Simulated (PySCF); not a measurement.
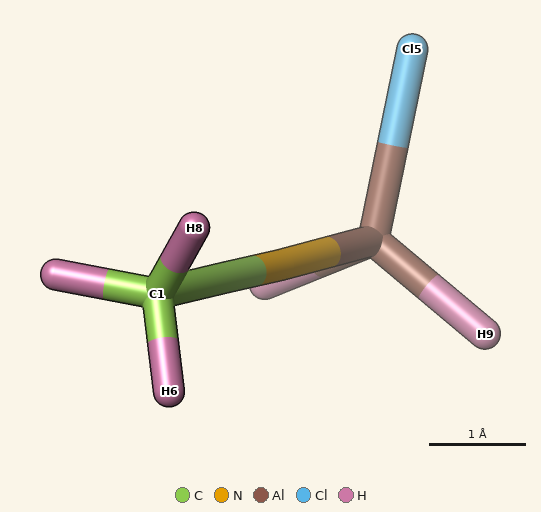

**Figure 1.** The structure (stick view, seen at a tilt; atoms are numbered from 1 in the order of the input). Sticks mark near contacts. Bond lengths as drawn: Al–Cl 2.04 Å, Al–H 1.55 Å, Al–N 2.01 Å, C–C 1.42 Å, C–H 1.09 Å and C–N 1.15 Å.

## Run report: C2H5AlClN, property calculation

System: C2H5AlClN, SMILES CC#[N+][AlH2-][Cl].
Method: r2SCAN/def2-SVP, RKS (PySCF 2.14.0).

The geometry comes from this level: GFN2-xTB.

Input file (run.py)
```python
import numpy
from pyscf import gto, scf, dft, lo

molecule = gto.Mole()
molecule.atom = [
    ('C', (-1.465550, -1.638330, 0.033770)),
    ('C', (-0.503410, -0.591300, 0.040250)),
    ('N', (0.273650, 0.249870, 0.051560)),
    ('Al', (1.637520, 1.719820, 0.025450)),
    ('Cl', (0.787220, 3.010120, -1.310350)),
    ('H', (-1.446980, -2.155540, 0.993130)),
    ('H', (-1.229830, -2.343300, -0.763550)),
    ('H', (-2.457610, -1.219080, -0.134760)),
    ('H', (1.564790, 2.096020, 1.526760)),
    ('H', (2.840200, 0.871720, -0.462260)),
]
molecule.max_memory = 1860
molecule.spin = 0
molecule.verbose = 3
molecule.charge = 0
molecule.basis = 'def2-svp'
molecule.build()

mf = dft.RKS(molecule, xc='r2scan')
mf.conv_tol = 1e-10
mf.grids.level = 4
mf.kernel()
if not mf.converged:
    mf = mf.newton().run(mf.mo_coeff, mf.mo_occ)

etot = mf.e_tot
print('Final energy', etot)
mf.analyze()
quad = mf.quad_moment()
occ = mf.mo_coeff[:, mf.mo_occ > 0]
iaos = lo.vec_lowdin(lo.iao.iao(molecule, occ), mf.get_ovlp())
c = iaos.T @ mf.get_ovlp() @ occ
pop_iao, q_iao = scf.hf.mulliken_pop(lo.iao.reference_mol(molecule), (c * mf.mo_occ[mf.mo_occ > 0]) @ c.T, numpy.eye(c.shape[0]), verbose=0)
print('IAO charges', numpy.round(q_iao, 4))
```

Machine: 1 thread of Arm Neoverse V2, 24 GiB of memory available, shared host.

Launch command:
```bash
OMP_NUM_THREADS=1 python run.py
```

Output
```
converged SCF energy = -836.205521519804
Final energy -836.2055215198036
**** MO energy ****
MO #1   energy= -101.109414337598  occ= 2
MO #2   energy= -55.7148317360759  occ= 2
MO #3   energy= -14.244032428765   occ= 2
MO #4   energy= -10.1717969113029  occ= 2
MO #5   energy= -10.1458989136414  occ= 2
MO #6   energy= -9.31235378492618  occ= 2
MO #7   energy= -7.05873191026402  occ= 2
MO #8   energy= -7.0550821092658   occ= 2
MO #9   energy= -7.05473187582682  occ= 2
MO #10  energy= -4.03215320745106  occ= 2
MO #11  energy= -2.575661457465    occ= 2
MO #12  energy= -2.57179066291897  occ= 2
MO #13  energy= -2.5682485597894   occ= 2
MO #14  energy= -0.94489784806695  occ= 2
MO #15  energy= -0.799081490235985 occ= 2
MO #16  energy= -0.730787152027799 occ= 2
MO #17  energy= -0.545269433620656 occ= 2
MO #18  energy= -0.488536973980908 occ= 2
MO #19  energy= -0.488251239850829 occ= 2
MO #20  energy= -0.483854210321031 occ= 2
MO #21  energy= -0.382605506585655 occ= 2
MO #22  energy= -0.382185696366851 occ= 2
MO #23  energy= -0.341249331836978 occ= 2
MO #24  energy= -0.278881952345996 occ= 2
MO #25  energy= -0.275567181536749 occ= 2
MO #26  energy= -0.259978509308804 occ= 2
MO #27  energy= -0.223311212253084 occ= 2
MO #28  energy= -0.0655214382707768 occ= 0
MO #29  energy= -0.062641661265547 occ= 0
MO #30  energy= 0.0232363404946629 occ= 0
MO #31  energy= 0.052260348353331  occ= 0
MO #32  energy= 0.0833558271176469 occ= 0
MO #33  energy= 0.102336713823176  occ= 0
MO #34  energy= 0.103324904338552  occ= 0
MO #35  energy= 0.113443458709173  occ= 0
MO #36  energy= 0.132456387572875  occ= 0
MO #37  energy= 0.14674830287719   occ= 0
MO #38  energy= 0.169101566709056  occ= 0
MO #39  energy= 0.229014454420877  occ= 0
MO #40  energy= 0.301080688907697  occ= 0
MO #41  energy= 0.325881967233833  occ= 0
MO #42  energy= 0.333543767467301  occ= 0
MO #43  energy= 0.396203303787076  occ= 0
MO #44  energy= 0.39879003940808   occ= 0
MO #45  energy= 0.440386096221246  occ= 0
MO #46  energy= 0.443603929036531  occ= 0
MO #47  energy= 0.475074334993928  occ= 0
MO #48  energy= 0.493116302914782  occ= 0
MO #49  energy= 0.529378481454591  occ= 0
MO #50  energy= 0.533770236477533  occ= 0
MO #51  energy= 0.563584755366571  occ= 0
MO #52  energy= 0.586974448963657  occ= 0
MO #53  energy= 0.621013335804585  occ= 0
MO #54  energy= 0.623138184132495  occ= 0
MO #55  energy= 0.623272174319819  occ= 0
MO #56  energy= 0.663675096783341  occ= 0
MO #57  energy= 0.72063051351728   occ= 0
MO #58  energy= 0.769674995123177  occ= 0
MO #59  energy= 0.782808094244216  occ= 0
MO #60  energy= 0.819737771668102  occ= 0
MO #61  energy= 0.822153553518334  occ= 0
MO #62  energy= 0.842531326746364  occ= 0
MO #63  energy= 0.885939447022986  occ= 0
MO #64  energy= 0.897555911608502  occ= 0
MO #65  energy= 0.933999593734859  occ= 0
MO #66  energy= 0.964901640382961  occ= 0
MO #67  energy= 0.994546633427361  occ= 0
MO #68  energy= 1.02835600074253   occ= 0
MO #69  energy= 1.03949641347825   occ= 0
MO #70  energy= 1.04648520954372   occ= 0
MO #71  energy= 1.06988199109946   occ= 0
MO #72  energy= 1.16695661800336   occ= 0
MO #73  energy= 1.17851067036926   occ= 0
MO #74  energy= 1.35745350071751   occ= 0
MO #75  energy= 1.41734740680232   occ= 0
MO #76  energy= 1.45011580457178   occ= 0
MO #77  energy= 1.5023422106686    occ= 0
MO #78  energy= 1.50715313216278   occ= 0
MO #79  energy= 1.55043968956845   occ= 0
MO #80  energy= 1.56097466850128   occ= 0
MO #81  energy= 1.58618786887983   occ= 0
MO #82  energy= 1.66058363036265   occ= 0
MO #83  energy= 1.66411514142986   occ= 0
MO #84  energy= 1.73949996443999   occ= 0
MO #85  energy= 1.74324571332236   occ= 0
MO #86  energy= 1.74525295732229   occ= 0
MO #87  energy= 1.88234757528663   occ= 0
MO #88  energy= 2.02436102884194   occ= 0
MO #89  energy= 2.02588983923404   occ= 0
MO #90  energy= 2.07644812996566   occ= 0
MO #91  energy= 2.15704211422081   occ= 0
MO #92  energy= 2.18840908451856   occ= 0
MO #93  energy= 2.20302372861033   occ= 0
MO #94  energy= 2.27148775017969   occ= 0
MO #95  energy= 2.39081251358773   occ= 0
MO #96  energy= 2.39505287303631   occ= 0
MO #97  energy= 2.63776594584024   occ= 0
MO #98  energy= 2.82533902100335   occ= 0
MO #99  energy= 2.82703364671677   occ= 0
MO #100 energy= 2.97866919726389   occ= 0
MO #101 energy= 3.0849371794524    occ= 0
MO #102 energy= 3.08583780003623   occ= 0
MO #103 energy= 3.50239190437572   occ= 0
 ** Mulliken atomic charges  **
charge of    0C =     -0.32480
charge of    1C =      0.23374
charge of    2N =     -0.12336
charge of    3Al =      0.46276
charge of    4Cl =     -0.35209
charge of    5H =      0.16647
charge of    6H =      0.16626
charge of    7H =      0.16722
charge of    8H =     -0.19824
charge of    9H =     -0.19796
Dipole moment(X, Y, Z, Debye): -5.36238, -6.88703,  0.66692
Traceless quadrupole moment (Debye*A):

IAO charges [-0.4587  0.2631 -0.17    0.6582 -0.3967  0.2074  0.2073  0.2084 -0.2598
 -0.2593]
```

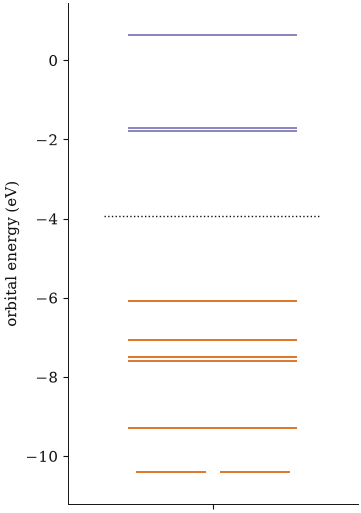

**Figure 2.** Orbital energies near the frontier; the dotted line parts filled from empty levels, and levels within 0.02 eV of each other stand side by side. Highest filled −6.08 eV, lowest empty −1.78 eV, 4.30 eV apart.

Results in brief

- outcome: converged
- total energy: −836.205522 hartree
- basis functions: 103
- HOMO: −6.08 eV
- LUMO: −1.78 eV
- dipole moment: 8.75 D
- wall time: 37 s
- peak memory: 0.55 GiB
